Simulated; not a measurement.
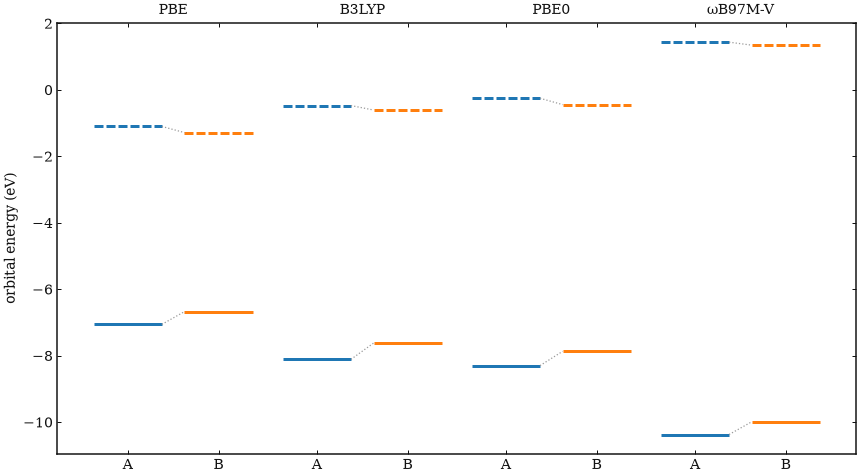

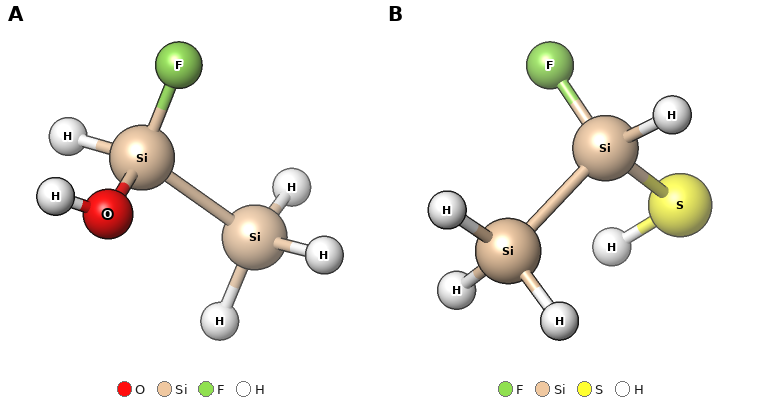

One change: A, Si₂H₅OF (SMILES O[Si@@H](F)[SiH3]), becomes B, Si₂H₅SF (SMILES F[Si@@H]([SiH3])S). OH on Si is replaced by SH. HOMO (solid) and LUMO (dashed) computed in def2-TZVPP at PBE0-D4/def2-TZVP geometries, both minima by their frequencies, gas phase. Empty levels above zero depend strongly on the basis.

Question: What does the change do to HOMO and LUMO?

Answer: PBE: the HOMO rises by 0.38 eV, the LUMO falls by 0.19 eV, and the separation goes from 5.96 to 5.39 eV. B3LYP: the HOMO rises by 0.49 eV, the LUMO falls by 0.14 eV, and the separation goes from 7.64 to 7.01 eV. PBE0: the HOMO rises by 0.43 eV, the LUMO falls by 0.19 eV, and the separation goes from 8.05 to 7.42 eV. ωB97M-V: the HOMO rises by 0.38 eV, the LUMO falls by 0.09 eV, and the separation goes from 11.81 to 11.33 eV.

Question: Do the functionals agree on the effect?

Answer: They agree on the direction for both levels; the HOMO shift lies between 0.38 and 0.49 eV and the LUMO shift between −0.19 and −0.09 eV, while the separations themselves differ by up to 5.9 eV between functionals.
